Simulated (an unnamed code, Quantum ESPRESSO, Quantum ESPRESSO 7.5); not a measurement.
# Band edges of Sc2CCl2 MXene, 1 layer under strain

Wanted: deformation of the bands of Sc2CCl2 MXene, 1 layer, driven from Python.

Calculated with Quantum ESPRESSO 7.5; plane-wave DFT, PBE, GBRV ultrasoft pseudopotentials (geometry by the unnamed code with PAW datasets; geometry under PBE).

### Step 1. The starting structure

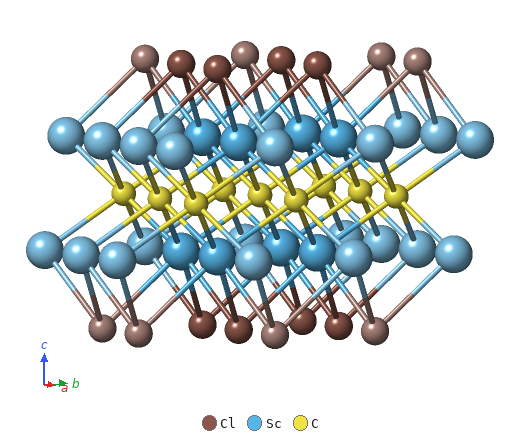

The cell as given, from the side, with the c axis up (chlorine brown, scandium blue, carbon yellow). 2×2×1 cells are drawn. Some periodic images of atoms are drawn too.

The cell holds 5 atoms: 2 Cl, 2 Sc and 1 C. Its edges and angles: a = 3.226 Å, b = 3.226 Å, c = 21.029 Å, α = 90.0°, β = 90.0°, γ = 120.0°. It derives from Sc2CCl2. Vacuum lies along c.

### Step 2. Geometry from the unnamed code

The geometry comes first, from a plane-wave PAW code, so that the later runs on this slab share one structure.

input.yaml reads:

```yaml
crystal:
  lattice:
    - [3.22608, 0.0, 0.0]
    - [-1.61304, 2.7938672346, 0.0]
    - [0.0, 0.0, 21.0291262574]
  atoms:
    - { symbol: Cl, position: [0.3333333333, 0.6666666667, 0.3566481987] }
    - { symbol: Sc, position: [0.6666666667, 0.3333333333, 0.4394684685] }
    - { symbol: C, position: [0.0, 0.0, 0.5] }
    - { symbol: Sc, position: [0.3333333333, 0.6666666667, 0.5605315315] }
    - { symbol: Cl, position: [0.6666666667, 0.3333333333, 0.6433518013] }
kpoints:
  mp_grid: { grid: [12, 12, 1] }
hamiltonian:
  xc: pbe
scf:
  occupations: { method: fermi_dirac, width: 0.05 }
  convergence: { dr2_threshold: 1.0e-08 }
efield:
  axis: 3
  dipole_correction: true
  ramp_position: 0.97
  ramp_width: 0.04
relax:
  f_tol: 0.01
  cell: { fix: [c, alpha, beta] }
output:
  write_potential: true
  write_density: true
  volumetric_format: npy
```

The run is started by

```console
$ dft run input.yaml --threads 2 --pin off --max-ram 4096MiB --backend cpu --events-out ev --progress --plain --runs-dir out
```

Numbers of over 12 decimals in the logs are rounded to 6 here.

The program printed:

```text
Warning: relax.cell: scf.convergence.dr2_threshold = 1e-8 eV is looser than the 5e-10 eV advised for a relaxation that steers and ends on the stress (1e-10 eV for each atom of the cell: 5). What an SCF threshold leaves in a stress goes as its square root, and in the free energy as the threshold itself, and one threshold admits the most on a small cell: [figures from the program's tests cut] Set scf.convergence.dr2_threshold to 5e-10 eV or tighter. The threshold is an SCF's pass mark: one that does not reach it within its budget of iterations ends unconverged, or closes short of it on a stop that the run arms, and scf.convergence.dr2_threshold's page says what that costs each kind of run
Engine: dft, x86_64-unknown-linux-gnu
Pseudopotentials: kind: paw
Pseudopotential: Cl, paw, valence charge 7, recommended cutoff 420 eV (normal), Cl.paw
Pseudopotential: Sc, paw, valence charge 11, recommended cutoff 420 eV (normal), Sc.paw
Pseudopotential: C, paw, valence charge 4, recommended cutoff 420 eV (normal), C.paw
Functional definition: PBE
  parameter kappa = 0.804
  parameter beta = 0.066725
  exchange = pbe_x(kappa = kappa, mu = beta*pi^2/3)
  correlation = pbe_c(beta = beta)
Crystal: 5 atoms, lattice volume = 189.541 Å³
Basis set: ecut = 420 eV, 3755 PW (Γ), exchange–correlation on 48×48×288 points (8 copies of the dense FFT grid, shifted against one another)
Bands: 25, of which v1, the nominal top of the filled ones, is band 20 counted from 1 (19 counted from 0)
Symmetry: 6 space group operations
k-points: 19 of 144 (time reversal used)
Non-local potential: Cl, projectors of the file, l = 0: 2, l = 1: 2, l = 2: 2
Non-local potential: Sc, projectors of the file, l = 0: 3, l = 1: 2, l = 2: 3, l = 3: 1
Non-local potential: C, projectors of the file, l = 0: 2, l = 1: 2, l = 2: 1
PAW form: soft (Blöchl's): semilocal exchange-correlation on the pseudo side does not see the compensation charge
PAW one-centre angular grid: Cl, 110 points (default); XC on 64 Gauss nodes
PAW one-centre angular grid: Sc, 590 points (default); XC on 64 Gauss nodes
PAW one-centre angular grid: C, 110 points (default); XC on 64 Gauss nodes
Initial density: superposition of atomic densities (neutral atoms: chi_scale 0, normalization atom), corrected by the library's trained network
Initial wavefunctions: pseudopotential atomic-orbital guess
Functional: x = pbe(κ = 0.804, μ = 0.219515), c = pbe(β = 0.066725)
SCF iter   1: F=—  HF=-6688.825888 eV  |F-HF|=—  |Δ(HF+E_count)|=         —  Δρ=2.37e-3  dr2=5.81e-2  ethr=1.77e-3  p=-0.000 e·Å  D=-3.59e-5 V/Å  ΔV_dip=0.00 eV  dr2_dipole=1.33e-8  V_vac-E_F(+/−)=6.01/6.01 eV  ⟨swp⟩=6.1  Hψ=2309  notcnv=0
efield: sawtooth ramp at fractional position 0.9700 (set: `efield.ramp_position`, or a place that a band, a saddle search or an elastic batch's reference lends), width 0.0400; the density the first Hamiltonian is built on has a dipole p = -0.000 e·Å; the dipole correction subtracts the counter field D = -3.59e-5 V/Å, which shifts the + side's vacuum level by +0.00 eV against the − side's; the planar-averaged density in the ramp window peaks in size at 8.6e-6 e/Å³
preconditioner: auto → none  [insulator: Δε(μ)=0.404 eV  Ē_g=8.772 eV  σ=0.050 eV  W_gap=0.97  n_scr=14 (ndim 8)  ℏωp=13.2 eV  f_vac=0.564  D(μ)=0.03/eV (n_scr^D=0)  ε∞_Penn≈3.3]
SCF iter   2: F=—  HF=-6688.840730 eV  |F-HF|=—  |Δ(HF+E_count)|=   1.48e-2  Δρ=3.64e-3  dr2=1.24e-1  ethr=1.45e-4  p=0.000 e·Å  D=4.39e-5 V/Å  ΔV_dip=-0.00 eV  dr2_dipole=2.21e-7  V_vac-E_F(+/−)=5.13/5.13 eV  ⟨swp⟩=3.0  Hψ=981  notcnv=0  defer=10
SCF iter   3: F=—  HF=-6688.818575 eV  |F-HF|=—  |Δ(HF+E_count)|=   2.22e-2  Δρ=6.39e-4  dr2=1.47e-3  ethr=1.45e-4  p=-0.000 e·Å  D=-9.07e-5 V/Å  ΔV_dip=0.00 eV  dr2_dipole=4.08e-7  V_vac-E_F(+/−)=5.55/5.54 eV  ⟨swp⟩=2.6  Hψ=760  notcnv=0  defer=10
SCF iter   4: F=—  HF=-6688.818656 eV  |F-HF|=—  |Δ(HF+E_count)|=   8.05e-5  Δρ=3.95e-4  dr2=4.40e-4  ethr=3.68e-6  p=0.000 e·Å  D=3.63e-4 V/Å  ΔV_dip=-0.01 eV  dr2_dipole=9.19e-6  V_vac-E_F(+/−)=5.47/5.48 eV  ⟨swp⟩=2.0  Hψ=834  notcnv=0  defer=10
SCF iter   5: F=—  HF=-6688.818693 eV  |F-HF|=—  |Δ(HF+E_count)|=   3.76e-5  Δρ=1.73e-4  dr2=3.17e-4  ethr=1.10e-6  p=-0.001 e·Å  D=-1.05e-3 V/Å  ΔV_dip=0.02 eV  dr2_dipole=7.46e-5  V_vac-E_F(+/−)=5.46/5.43 eV  ⟨swp⟩=2.0  Hψ=657  notcnv=0  defer=10
SCF iter   6: F=—  HF=-6688.818724 eV  |F-HF|=—  |Δ(HF+E_count)|=   3.03e-5  Δρ=1.57e-4  dr2=3.48e-4  ethr=7.93e-7  p=0.001 e·Å  D=1.15e-3 V/Å  ΔV_dip=-0.02 eV  dr2_dipole=8.82e-5  V_vac-E_F(+/−)=5.43/5.45 eV  ⟨swp⟩=2.1  Hψ=538  notcnv=0  defer=10
SCF iter   7: F=—  HF=-6688.818704 eV  |F-HF|=—  |Δ(HF+E_count)|=   1.96e-5  Δρ=8.68e-5  dr2=1.02e-4  ethr=7.93e-7  p=0.001 e·Å  D=6.32e-4 V/Å  ΔV_dip=-0.01 eV  dr2_dipole=2.66e-5  V_vac-E_F(+/−)=5.43/5.45 eV  ⟨swp⟩=1.6  Hψ=487  notcnv=0  defer=10
SCF iter   8: F=—  HF=-6688.818704 eV  |F-HF|=—  |Δ(HF+E_count)|=   3.49e-7  Δρ=2.52e-5  dr2=7.32e-6  ethr=2.55e-7  p=0.000 e·Å  D=9.67e-5 V/Å  ΔV_dip=-0.00 eV  dr2_dipole=1.25e-6  V_vac-E_F(+/−)=5.44/5.44 eV  ⟨swp⟩=2.0  Hψ=522  notcnv=0  defer=10
SCF iter   9: F=—  HF=-6688.818689 eV  |F-HF|=—  |Δ(HF+E_count)|=   1.51e-5  Δρ=5.59e-6  dr2=1.53e-7  ethr=1.83e-8  p=0.000 e·Å  D=2.82e-5 V/Å  ΔV_dip=-0.00 eV  dr2_dipole=3.92e-8  V_vac-E_F(+/−)=5.44/5.44 eV  ⟨swp⟩=2.1  Hψ=621  notcnv=0  defer=10
SCF iter  10: F=-6688.818689 eV  HF=-6688.818689 eV  |F-HF|=5.29e-10  |Δ(HF+E_count)|=   5.47e-8  Δρ=1.89e-6  dr2=4.88e-9  ethr=2.50e-11  p=0.000 e·Å  D=4.03e-6 V/Å  ΔV_dip=-0.00 eV  dr2_dipole=5.53e-10  V_vac-E_F(+/−)=5.44/5.44 eV  ⟨swp⟩=7.9  Hψ=3646  notcnv=0
SCF 1 converged in 10 iterations: F = -6688.818689 eV  dr2 = 4.88e-9
  greatest PAW one-centre occupation: 0.998 electrons in one spin orbital (limit 2), on the Sc atom at site 1 (counted from 0), in its partial waves of l = 0
relax step   1: F+E_penalty+E_count = -6688.81868870 eV  Δ(F+E_penalty+E_count) = +0.000e0 eV  max|allowed force component| = 1.463e-1 eV/Å  Δτ_max = 0.0000 Å  P = +4.667 GPa  Ω = 189.541 Å³  fix = [c, alpha, beta]  reactions: c -0.262 GPa  (10 SCF iters, accepted)
Crystal: 5 atoms, lattice volume = 208.453 Å³
Basis set: ecut = 420 eV, 4103 PW (Γ), exchange–correlation on 48×48×288 points (8 copies of the dense FFT grid, shifted against one another)
Initial density: handed on by an earlier stage of this run
Initial wavefunctions: those handed on with the density
iter 1 solved again at ethr=5.13e-4 eV; its pass at ethr=3.10e-3 eV (dr2=2.05e-1 eV) is discarded
[...]
SCF 3 converged in 11 iterations: F = -6689.349024 eV  dr2 = 2.34e-9
relax step   3: F+E_penalty+E_count = -6689.34902382 eV  Δ(F+E_penalty+E_count) = -4.658e-2 eV  max|allowed force component| = 9.032e-2 eV/Å  Δτ_max = 0.0254 Å  P = -0.046 GPa  Ω = 214.876 Å³  energy of the carried Pulay correction = -4.711e-3 eV  fix = [c, alpha, beta]  reactions: c -0.388 GPa  (11 SCF iters, accepted)
[...]
relax step   4: F+E_penalty+E_count = -6689.35085619 eV  Δ(F+E_penalty+E_count) = -1.832e-3 eV  max|allowed force component| = 3.713e-3 eV/Å  Δτ_max = 0.0165 Å  P = -0.010 GPa  Ω = 215.902 Å³  energy of the carried Pulay correction = -4.889e-3 eV  fix = [c, alpha, beta]  reactions: c -0.036 GPa  (8 SCF iters, accepted)
[...]
relax step   5: F+E_penalty+E_count = -6689.35966700 eV  Δ(F+E_penalty+E_count) = -8.811e-3 eV  max|allowed force component| = 3.863e-3 eV/Å  Δτ_max = 0.0000 Å  P = +0.033 GPa  Ω = 215.902 Å³  fix = [c, alpha, beta]  reactions: c -0.016 GPa  stress off target by 5.80e-2 GPa on what of the cell is left free  SCF on the basis re-selected at this cell (its energy is not comparable with the rows above)  (7 SCF iters)
[...]
relax step   6: F+E_penalty+E_count = -6689.35968205 eV  Δ(F+E_penalty+E_count) = -1.505e-5 eV  max|allowed force component| = 7.407e-4 eV/Å  Δτ_max = 0.0019 Å  P = +0.004 GPa  Ω = 216.197 Å³  energy of the carried Pulay correction = -4.859e-5 eV  fix = [c, alpha, beta]  reactions: c +0.002 GPa  (8 SCF iters, accepted)
iter 1 solved again at ethr=9.26e-7 eV; its pass at ethr=3.10e-3 eV (dr2=3.70e-4 eV) is discarded
SCF iter   1: F=—  HF=-6689.359685 eV  |F-HF|=—  |Δ(HF+E_count)|=         —  Δρ=3.32e-6  dr2=1.30e-8  ethr=9.26e-7  p=0.000 e·Å  D=8.45e-7 V/Å  ΔV_dip=-0.00 eV  dr2_dipole=5.80e-11  V_vac-E_F(+/−)=5.53/5.53 eV  ⟨swp⟩=3.1  Hψ=3514  notcnv=0
efield: sawtooth ramp at fractional position 0.9700 (set: `efield.ramp_position`, or a place that a band, a saddle search or an elastic batch's reference lends), width 0.0400; the density the first Hamiltonian is built on has a dipole p = 0.000 e·Å; the dipole correction subtracts the counter field D = 8.45e-7 V/Å, which shifts the + side's vacuum level by -0.00 eV against the − side's; the planar-averaged density in the ramp window peaks in size at 3.7e-7 e/Å³
eigensolver tolerance schedule: the retry pair's looser diagonalisation over-reported the residual by 28457.69 of it (diagonalisation noise at an unbounded share of the residual, at the tolerance the schedule requests for it); recorded, not acted on — ethr = c·dr2/N_el stays at c = 1.0e-1
preconditioner: auto → none  [insulator: Δε(μ)=0.897 eV  Ē_g=8.567 eV  σ=0.050 eV  W_gap=1.00  n_scr=12 (ndim 8)  ℏωp=12.4 eV  f_vac=0.578  D(μ)=0.00/eV (n_scr^D=0)  ε∞_Penn≈3.1]
SCF iter   2: F=—  HF=-6689.359728 eV  |F-HF|=—  |Δ(HF+E_count)|=   4.27e-5  Δρ=2.91e-6  dr2=2.76e-8  ethr=3.25e-11  p=-0.000 e·Å  D=-4.08e-6 V/Å  ΔV_dip=0.00 eV  dr2_dipole=1.83e-9  V_vac-E_F(+/−)=5.53/5.53 eV  ⟨swp⟩=4.3  Hψ=1458  notcnv=0
SCF iter   3: F=—  HF=-6689.359728 eV  |F-HF|=—  |Δ(HF+E_count)|=   4.63e-7  Δρ=1.82e-6  dr2=1.41e-8  ethr=3.25e-11  p=0.000 e·Å  D=7.69e-6 V/Å  ΔV_dip=-0.00 eV  dr2_dipole=3.05e-9  V_vac-E_F(+/−)=5.53/5.53 eV  ⟨swp⟩=2.0  Hψ=665  notcnv=0
SCF iter   4: F=-6689.359729 eV  HF=-6689.359728 eV  |F-HF|=1.29e-6  |Δ(HF+E_count)|=   1.74e-7  Δρ=1.57e-6  dr2=2.81e-9  ethr=2.50e-11  p=-0.000 e·Å  D=-1.04e-6 V/Å  ΔV_dip=0.00 eV  dr2_dipole=1.75e-10  V_vac-E_F(+/−)=5.53/5.53 eV  ⟨swp⟩=9.0  Hψ=3208  notcnv=0
SCF 7 converged in 4 iterations: F = -6689.359729 eV  dr2 = 2.81e-9
relax step   7: F+E_penalty+E_count = -6689.35972947 eV  Δ(F+E_penalty+E_count) = -4.742e-5 eV  max|allowed force component| = 7.183e-4 eV/Å  Δτ_max = 0.0000 Å  P = +0.004 GPa  Ω = 216.197 Å³  fix = [c, alpha, beta]  reactions: c +0.002 GPa  stress off target by 4.54e-3 GPa on what of the cell is left free  SCF on the basis re-selected at this cell (its energy is not comparable with the rows above)  (4 SCF iters)
basis re-selected at this cell: Δ(F+E_penalty+E_count) = -4.742e-5 eV, ΔP = +0.000 GPa vs the last step (what re-selecting the basis moved, of the pressure what is left beyond the Pulay correction that the steps carried, after the strain that the cell walked since its last selection, with what the two solves' SCF thresholds leave and, on support functions, any second-order correction that the steps lacked; it is no m [...]
WARN: The input density's exchange-correlation potential varies sharply where the density is thin. Do not read a vacuum level from v_tot or v_xc, or from such a field of the output density. On a cell that repeats whose density bears no net charge and no dipole along the vacuum's axis use v_es (v_loc + v_h of the components); under efield.dipole_correction with no amplitude use v_es + v_field, which holds any external [...]
SCF converged after 4 iterations
Free energy (F): -6689.359729 eV
Harris-Foulkes:  -6689.359728 eV  (|F-HF|=1.29e-6)
Internal energy: -6689.359721 eV  (E = F + TS)
E sigma→0 (E₀):  -6689.359725 eV
Entropy (-TS):   -0.000008 eV (-0.002 meV/atom)
Fermi energy:    0.058283 eV
Dipole field:    D = 0.000016 V/Å  (p = 0.000019 e·Å, saw-weighted, corrected)
Work function:   Φ+ = 5.5276 eV   Φ− = 5.5280 eV
Levels:          The Fermi level and band energies are counted from a zero that moves with the ramp; work functions are not
--- Per-component energies (eV) ---
  E_band       = -657.945305
  E_kinetic    = 934.689474
  E_local      = -24231.125691  (includes V_loc(G=0)·N_el)
  E_nonlocal   = 244.303606
  E_hartree    = 11594.718421
  E_xc         = -474.078149
  E_vxc        = -566.089797  (∫ρ·V_xc dr)
  E_paw        = -3326.551402  (= ΣΔE_a)
  E_vpaw       = -229.160584  (= ΣTr[D̂ρ^β])
  E_aug_tail   = 0.000206  (compensation charges beyond the density's cutoff)
  E_efield     = 0.000000  (sawtooth field / dipole correction)
  E_vefield    = -0.000135  (∫n·V_field dr)
  E_ewald      = 8568.683814
  E_smearing   = -0.000008  (= −TS)
  E_closure    = -0.000000  (closes the sum)
  Σ components = -6689.359729   (vs F -6689.359729, Δ=0.00e0)
--- Forces (eV/Å), atoms counted from 1 ---
  atom   1  Cl     0.00000000    -0.00000000    -0.00015637
  atom   2  Sc     0.00000000     0.00000000    -0.00069778
  atom   3  C     -0.00000000    -0.00000000    -0.00003742
  atom   4  Sc     0.00000000    -0.00000000     0.00071461
  atom   5  Cl     0.00000000     0.00000000     0.00015838
  max |Σ_I F_I| component: 1.86e-5 eV/Å
--- Stress (GPa, compression-positive) ---
        0.004537      -0.000000      -0.000000
       -0.000000       0.004537      -0.000000
       -0.000000      -0.000000       0.001923
  P = ⅓ Tr σ = 0.0037 GPa (0.037 kbar)
--- Band table (eV; the first three rows and the last of 19) ---
  k-point 0: bands = [... 16 lower, -2.6483, -1.2743, -0.3921, -0.3921, 2.0810, 2.0810, 2.3725, 3.4413, ... 1 higher]
  k-point 1: bands = [... 16 lower, -2.6876, -1.2323, -0.6194, -0.4488, 1.9589, 2.1927, 2.4355, 3.3672, ... 1 higher]
  k-point 2: bands = [... 16 lower, -2.7940, -1.1910, -1.0550, -0.5604, 1.6068, 2.4814, 2.6192, 3.3355, ... 1 higher]
  k-point 18: bands = [... 16 lower, -3.8191, -1.8631, -1.8631, -0.9196, 2.5831, 2.8711, 2.8711, 3.9097, ... 1 higher]
--- Relaxed structure (5 steps of the walk, 5 accepted, 2 SCFs on fresh bases) ---
  F+E_penalty+E_count = -6689.35972947 eV   max|allowed force component| = 7.183e-4 eV/Å   (the final SCF, on the basis selected at the relaxed cell)
  cell:  # Å, volume = 216.1974 Å³
    - [3.445476, 0, 0]
    - [-1.722738, 2.983870, 0]
    - [0, 0, 21.0291262574]
  atoms:
    - { symbol: Cl, position: [0.333333, 0.666667, 0.362042] }
    - { symbol: Sc, position: [0.666667, 0.333333, 0.441512] }
    - { symbol: C, position: [0, 0, 0.500000] }
    - { symbol: Sc, position: [0.333333, 0.666667, 0.558488] }
    - { symbol: Cl, position: [0.666667, 0.333333, 0.637958] }
```

Elapsed: 25 s, on 2 threads of Intel Xeon Platinum 8488C (Sapphire Rapids), shared host; peak memory 0.53 GiB; 48 s of CPU time.

Relaxation path:

| step | energy less that of the first step (eV) | largest force component (eV/Å) | pressure (GPa) | volume (Å³) |
| --- | --- | --- | --- | --- |
| 1 | 0.0000 | 0.1463 | 4.67 | 189.54 |
| 2 | -0.4838 | 0.5282 | 1.44 | 208.45 |
| 3 | -0.5303 | 0.0903 | -0.05 | 214.88 |
| 4 | -0.5322 | 0.0037 | -0.01 | 215.90 |
| 5* | -0.5410 | 0.0039 | 0.03 | 215.90 |
| 6 | -0.5410 | 0.0007 | 0.00 | 216.20 |
| 7* | -0.5410 | 0.0007 | 0.00 | 216.20 |

Relaxation steps marked * repeat the geometry before them on a plane-wave basis chosen anew for their cell, so energy and pressure can jump there.

Forces are held to the 6 operations that the run works with; a distortion that breaks them can't arise in this run.

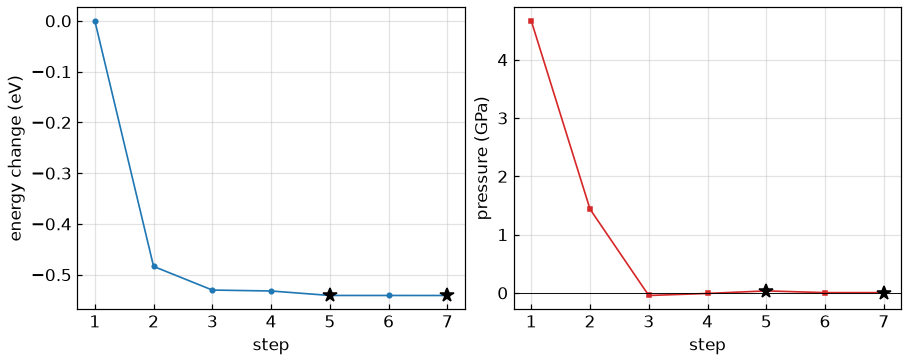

Energy and pressure along the relaxation. Stars mark steps on a basis chosen anew.

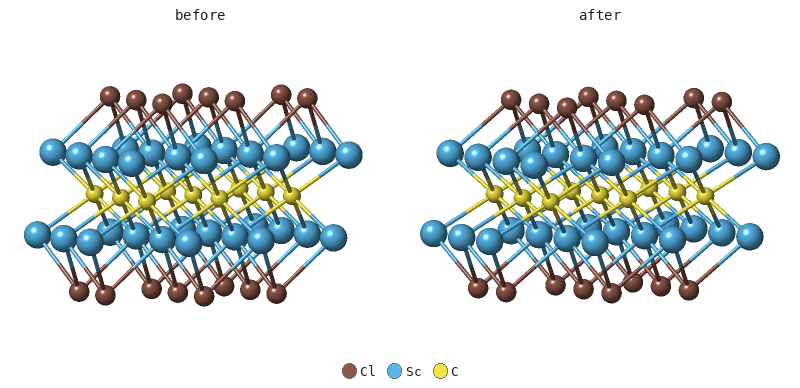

The structure before and after the relaxation, drawn at the same scale.

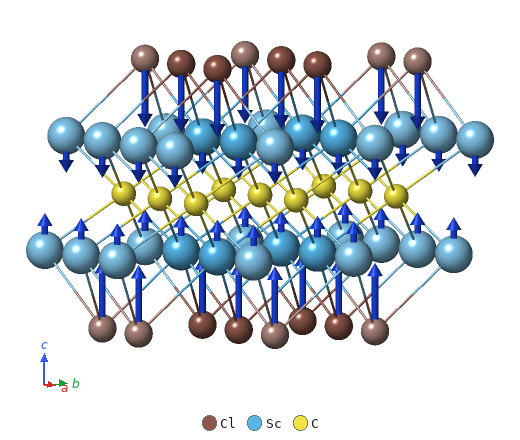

Displacements in the relaxation, exaggerated, measured against the changing cell; the longest in the cell stands for 0.11 Å. 2×2×1 cells are drawn. Some periodic images of atoms are drawn too.

| cell as run | before | after | change |
| --- | --- | --- | --- |
| a (Å) | 3.226 | 3.445 | +6.8 % |
| b (Å) | 3.226 | 3.445 | +6.8 % |

The atoms that moved most (Å, along periodic axes as changes of fractional coordinates times the final cell, across vacuum about the mean position):

| atom | dx | dy | dz | length |
| --- | --- | --- | --- | --- |
| Cl5 | 0.000 | 0.000 | -0.113 | 0.113 |
| Cl1 | 0.000 | 0.000 | 0.113 | 0.113 |
| Sc2 | 0.000 | 0.000 | 0.043 | 0.043 |
| Sc4 | 0.000 | 0.000 | -0.043 | 0.043 |

Final coordinates:

```xyz
5
Lattice="3.4455 0.0000 0.0000 -1.7227 2.9839 0.0000 0.0000 0.0000 21.0291" Properties=species:S:1:pos:R:3
Cl    0.0000    1.9892    7.6134
Sc    1.7227    0.9946    9.2846
C     0.0000    0.0000   10.5146
Sc    0.0000    1.9892   11.7445
Cl    1.7227    0.9946   13.4157
```

Read from the output:

| Quantity | Value |
| --- | --- |
| free energy | -6689.3597 eV |
| Fermi energy | 0.05828 eV |
| gap by band count | 0.8968 eV |
| symmetry operations | 6 |
| dipole along the normal | 1.92e-5 e·Å |
| vacuum level at the upper face over a Fermi level inside the gap | 5.528 eV |
| vacuum level at the lower face over a Fermi level inside the gap | 5.528 eV |

[end of part 1 of 2]

[Logs are printed without paths, hosts, clocks, repeated set-up lines and the standing remarks that a program may print on its own settings, such as how far it seeks lower states.]

[Hosts, paths, dates, database ids (printed as entryN), source tags and the programs' standing remarks are cut or masked in the printed files.]

[Maps of the electrostatic potential energy from the unnamed code leave out the sawtooth potential of an applied field or a dipole correction, so their vacuum need not be flat; planar profiles and work functions include it.]
